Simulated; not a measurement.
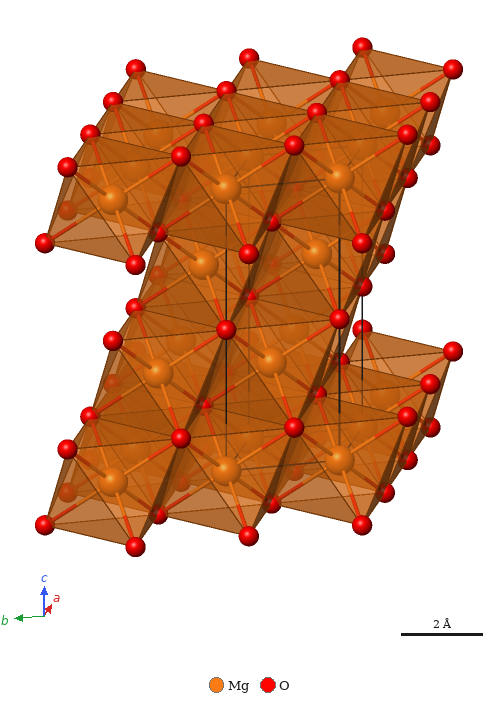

Figure 1. The structure as given in the input (polyhedral view of the cell of the calculation, repeated 2 × 2 × 1, seen at an oblique angle; polyhedra are completed across the faces of the cell).

## Run report: MgO, single-point calculation

- system: MgO (6 atoms in the cell)
- method: DFT, PBEsol, plane waves, PAW, no spin polarisation

The structure was built on a prototype by a generator; it need not be a known phase.

Output:
```
Engine: dft, x86_64-unknown-linux-gnu
Pseudopotentials: kind: paw
Pseudopotential: Mg, paw, valence charge 10, recommended cutoff 420 eV (normal), Mg.paw
Pseudopotential: O, paw, valence charge 6, recommended cutoff 420 eV (normal), O.paw
Functional definition: PBEsol
  exchange = pbesol_x
  correlation = pbesol_c
Crystal: 6 atoms, lattice volume = 56.134 Å³
Basis set: ecut = 420 eV, 1057 PW (Γ), exchange–correlation on 40×40×100 points (8 copies of the dense FFT grid, shifted against one another)
Bands: 30, of which v1, the nominal top of the filled ones, is band 24 counted from 1 (23 counted from 0)
Symmetry: 36 space group operations
Space group: Fm-3m (ITA 225), of the structure as read, at distance tolerance 3.8e-5 Å
k-points: 69 of 576
Non-local potential: Mg, projectors of the file, l = 0: 3, l = 1: 2, l = 2: 1
Non-local potential: O, projectors of the file, l = 0: 2, l = 1: 2, l = 2: 1
PAW form: soft (Blöchl's): semilocal exchange-correlation on the pseudo side does not see the compensation charge
PAW frozen core: Mg, regenerated for the run's functional, and the local potential with it (the file was generated under x = pbe(κ = 0.804, μ = 0.2195149727645171), c = pbe(β = 0.06672455060314922))
PAW frozen core: O, regenerated for the run's functional, and the local potential with it (the file was generated under x = pbe(κ = 0.804, μ = 0.2195149727645171), c = pbe(β = 0.06672455060314922))
PAW one-centre angular grid: Mg, 110 points (default); XC on 64 Gauss nodes
PAW one-centre angular grid: O, 110 points (default); XC on 64 Gauss nodes
Initial density: superposition of atomic densities (neutral atoms: chi_scale 0, normalization atom), corrected by the library's trained network
Initial wavefunctions: pseudopotential atomic-orbital guess
Functional: x = pbesol(κ = 0.804, μ = 0.12345679012345678), c = pbesol(β = 0.046)
SCF iter   1: F=—  HF=-7427.643258 eV  |F-HF|=—  |Δ(HF+E_count)|=         —  Δρ=1.46e-2  dr2=9.49e-2  ethr=1.77e-3  ⟨swp⟩=6.4  Hψ=9054  notcnv=0  defer=1
preconditioner: auto → Resta (q_TF=auto, 2.658 Å⁻¹)  ε∞=3.4  [insulator: Δε(μ)=4.494 eV  Ē_g=15.686 eV  σ=0.025 eV  W_gap=1.00  n_scr=24 (ndim 8)  ℏωp=24.3 eV  f_vac=0.000  D(μ)=0.00/eV (n_scr^D=0)  ε∞_Penn≈3.4]
SCF iter   2: F=—  HF=-7427.614505 eV  |F-HF|=—  |Δ(HF+E_count)|=   2.88e-2  Δρ=2.34e-3  dr2=1.11e-3  ethr=1.98e-4  ⟨swp⟩=2.0  Hψ=3542  notcnv=0  defer=103
SCF iter   3: F=—  HF=-7427.614209 eV  |F-HF|=—  |Δ(HF+E_count)|=   2.96e-4  Δρ=1.10e-3  dr2=3.50e-4  ethr=2.32e-6  ⟨swp⟩=2.1  Hψ=2899  notcnv=0  defer=35
automatic band count: iteration 3 solves 29 bands in place of 30: the levels show a gap, and the empty bands left out lie too high to hold charge; the band table lists the bands solved (type scf.n_extra_bands for more)
SCF iter   4: F=—  HF=-7427.614204 eV  |F-HF|=—  |Δ(HF+E_count)|=   4.52e-6  Δρ=2.21e-4  dr2=2.42e-5  ethr=7.28e-7  ⟨swp⟩=2.0  Hψ=2925  notcnv=0  defer=35
SCF iter   5: F=—  HF=-7427.614200 eV  |F-HF|=—  |Δ(HF+E_count)|=   4.03e-6  Δρ=3.97e-5  dr2=4.36e-7  ethr=5.05e-8  ⟨swp⟩=2.0  Hψ=2597  notcnv=0  defer=35
SCF iter   6: F=-7427.614200 eV  HF=-7427.614200 eV  |F-HF|=4.55e-8  |Δ(HF+E_count)|=   2.92e-7  Δρ=1.17e-5  dr2=5.48e-8  ethr=2.08e-10  ⟨swp⟩=6.9  Hψ=7867  notcnv=0
SCF 1 converged in 6 iterations: F = -7427.614200 eV  dr2 = 5.48e-8
  greatest PAW one-centre occupation: 1.000 electrons in one spin orbital (limit 2), on the Mg atom at site 4 (counted from 0), in its partial waves of l = 0
SCF converged after 6 iterations
Free energy (F): -7427.614200 eV
Harris-Foulkes:  -7427.614200 eV  (|F-HF|=4.55e-8)
Internal energy: -7427.614200 eV  (E = F + TS)
E sigma→0 (E₀):  -7427.614200 eV
Fermi energy:    10.303728 eV
--- Per-component energies (eV) ---
  E_band       = -877.318319
  E_kinetic    = 764.814379
  E_local      = -4805.883542  (includes V_loc(G=0)·N_el)
  E_nonlocal   = 431.233295
  E_hartree    = 1658.975408
  E_xc         = -311.697428
  E_vxc        = -401.625905  (∫ρ·V_xc dr)
  E_paw        = -1299.268368  (= ΣΔE_a)
  E_vpaw       = -183.823368  (= ΣTr[D̂ρ^β])
  E_aug_tail   = 0.007546  (compensation charges beyond the density's cutoff)
  E_ewald      = -3866.077942
  E_core_change = 0.282451  (= ΣΔE_core)
  E_smearing   = -0.000000  (= −TS)
  E_closure    = -0.000000  (closes the sum)
  Σ components = -7427.614200   (vs F -7427.614200, Δ=0.00e0)
--- Forces (eV/Å), atoms counted from 1 ---
  atom   1  Mg     0.00000000    -0.00000000     0.00000000
  atom   2  O      0.00000000    -0.00000000     0.00000000
  atom   3  Mg     0.00000000     0.00000000     0.00000000
  atom   4  O      0.00000000     0.00000000     0.00000000
  atom   5  Mg    -0.00000000     0.00000000     0.00000000
  atom   6  O      0.00000000     0.00000000     0.00000000
  max |Σ_I F_I| component: 1.73e-26 eV/Å
--- Stress (GPa, compression-positive) ---
       -0.013300       0.000000      -0.000000
       -0.000000      -0.013300      -0.000000
       -0.000000      -0.000000      -0.013972
  P = ⅓ Tr σ = -0.0135 GPa (-0.135 kbar)
--- Band table (eV; the first three rows and the last of 69) ---
  k-point 0: bands = ["-63.8648", "-63.8581", "-63.8581", "-30.8464", "-30.8464", "-30.7862", "-30.7862", "-30.7862", "-30.7862", "-30.7795", "-30.7795", "-30.7795", "-9.1922", "-8.2294", "-8.2294", "4.2870", "4.2870", "7.4918", "7.4918", "7.4918", "7.4918", "7.9943", "7.9943", "7.9943", "12.6130", "15.5284", "15.5284", "20.1704", "20.1704"]
  k-point 1: bands = ["-63.8642", "-63.8604", "-63.8565", "-30.8625", "-30.8242", "-30.7878", "-30.7878", "-30.7855", "-30.7839", "-30.7839", "-30.7801", "-30.7801", "-9.1147", "-8.5765", "-7.9534", "3.5831", "5.3062", "7.3788", "7.3788", "7.5151", "7.6518", "7.6518", "7.9464", "7.9464", "13.0735", "14.9697", "15.7103", "20.3460", "20.4076"]
  k-point 2: bands = ["-63.8626", "-63.8626", "-63.8559", "-30.8684", "-30.8019", "-30.8019", "-30.7884", "-30.7884", "-30.7817", "-30.7817", "-30.7817", "-30.7817", "-8.8956", "-8.8956", "-7.8468", "3.3299", "6.4650", "6.4650", "7.3380", "7.3380", "7.8187", "7.8187", "7.8187", "7.8187", "14.0415", "14.0415", "15.7353", "20.4747", "21.2956"]
  k-point 68: bands = ["-63.8537", "-63.8537", "-63.8537", "-30.8451", "-30.8451", "-30.8451", "-30.8210", "-30.8210", "-30.8210", "-30.8014", "-30.8014", "-30.8014", "-7.6337", "-7.6337", "-7.6337", "4.3762", "4.3762", "4.3762", "5.5076", "5.5076", "5.5076", "6.7183", "6.7183", "6.7183", "18.4160", "18.4160", "18.4160", "19.7994", "19.7994"]
```

This output came from the following input.

Input file:
```yaml
crystal:
  lattice:
    - [2.9799354756, 2.885e-07, 0.0]
    - [-1.4899679876, 2.5806996792, 0.0]
    - [0.0, 0.0, 7.2993210397]
  atoms:
    - { symbol: Mg, position: [0.0, 0.0, 0.0] }
    - { symbol: O, position: [0.6666666667, 0.3333333333, 0.1666666667] }
    - { symbol: Mg, position: [0.3333333333, 0.6666666667, 0.3333333333] }
    - { symbol: O, position: [0.0, 0.0, 0.5] }
    - { symbol: Mg, position: [0.6666666667, 0.3333333333, 0.6666666667] }
    - { symbol: O, position: [0.3333333333, 0.6666666667, 0.8333333333] }
basis:
  ecutwfc: 420
kpoints:
  mp_grid: { grid: [12, 12, 4] }
hamiltonian:
  xc: pbesol
scf:
  occupations: { method: gaussian, width: 0.025 }
output:
  forces: true
  eigenvalues: true
  stress: true
```

Launch command:
```bash
dft run input.yaml --threads 1 --pin off --max-ram 2560MiB --backend cpu --events-out ev --progress --plain --runs-dir out
```

Results in brief:

```json
{"quantity": "outcome", "value": "converged"}
{"quantity": "space group (tolerance 0.01 Å)", "value": "Fm-3m (225)"}
{"quantity": "electrons treated", "value": "48"}
{"quantity": "free energy", "value": "−7427.6142 eV"}
{"quantity": "Fermi energy", "value": "10.304 eV"}
{"quantity": "gap on the k-point mesh", "value": "4.62 eV"}
{"quantity": "pressure", "value": "−0.01 GPa"}
{"quantity": "largest force (length of the vector)", "value": "under 0.001 eV/Å"}
{"quantity": "hardware", "value": "1 thread of AMD EPYC (Zen 3), 189 GiB of memory available, shared host"}
{"quantity": "wall time", "value": "9.9 s"}
{"quantity": "peak memory", "value": "0.38 GiB"}
```

Remarks:

Settings chosen away from the usual ones: scf.occupations.width set to 0.025 (from 0.02).
